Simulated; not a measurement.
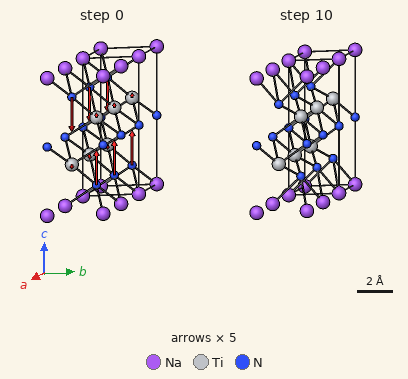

The structure of solid NaTi2N3 (built on the CaSm2S3-164 type type) before (left) and after (right) a relaxation, at one scale. The red arrows give the displacements (the part carried along by the change of the cell is left out), 5 times their true length.

The picture is a ball-and-stick view of the cell of the calculation, repeated 3 × 1 × 1 with one cell outlined, seen slightly off an axis.

Computed with DFT, PBEsol, plane waves, PAW.

Input
```yaml
crystal:
  lattice:
    - [3.34881741, 0.0, 0.0]
    - [-1.6744087, 2.90016095, 0.0]
    - [0.0, 0.0, 8.19712857]
  atoms:
    - { symbol: Na, position: [0.0, 0.0, 0.0] }
    - { symbol: Ti, position: [0.33333333, 0.66666667, 0.65599429] }
    - { symbol: Ti, position: [0.66666667, 0.33333333, 0.34400571] }
    - { symbol: "N", position: [0.33333333, 0.66666667, 0.16590221] }
    - { symbol: "N", position: [0.66666667, 0.33333333, 0.83409779] }
    - { symbol: "N", position: [0.0, 0.0, 0.5] }
kpoints:
  mp_grid: { grid: [9, 9, 4] }
hamiltonian:
  xc: pbesol
scf:
  occupations: { method: fermi_dirac, width: 0.03 }
relax:
  f_tol: 0.01
  cell: {}
  max_steps: 120
```

Run as
```bash
dft run input.yaml --threads 2 --pin off --max-ram 2211MiB --backend cpu --events-out ev --progress --plain --runs-dir out
```

What changed between the two?

Over 7 accepted moves (10 points after the start) the energy falls by 988 meV per atom. Largest force component: 5.2 eV/Å at the start, 0.0017 eV/Å at the end. The pressure goes from −33.92 to 0.00 GPa. The line search rejected the trial step at point 3 of the run, counted from 0. At 2 points the geometry stayed and the basis and grid were re-selected for the new cell (energy shift of 2.5 meV per atom at most each time). The largest moves relative to the cell, 0.42 Å, are those of N4 and N5. N4 goes along +c. Largest moves by element: N 0.42 Å, Ti 0.06 Å. Na stays in place. The drawn cell changes as follows: a = b 3.349 → 3.008 Å (−10.2 %), c 8.197 → 8.001 Å (−2.4 %); the volume changes by −21.2 %. Some distances before and after: Ti2–N5 2.423 → 1.974 Å, Na1–Na1 3.349 → 3.008 Å, Ti2–Ti2 3.349 → 3.008 Å, Na1–Ti2 3.419 → 3.202 Å. Bond angles that change, for instance: N4–Na1–N4 90.2° → 75.2°, Na1–N4–Na1 90.2° → 75.2°, N4–Na1–N5 89.8° → 104.8°. The space group stays P-3m1 (No. 164).

The PBEsol relaxation behind this (6 atoms in its input) needed 32 s (wall time) on 2 threads of AMD EPYC 7R43 (Zen 3), with a peak memory of 0.47 GiB. The host was shared with other jobs. The program was a development build.
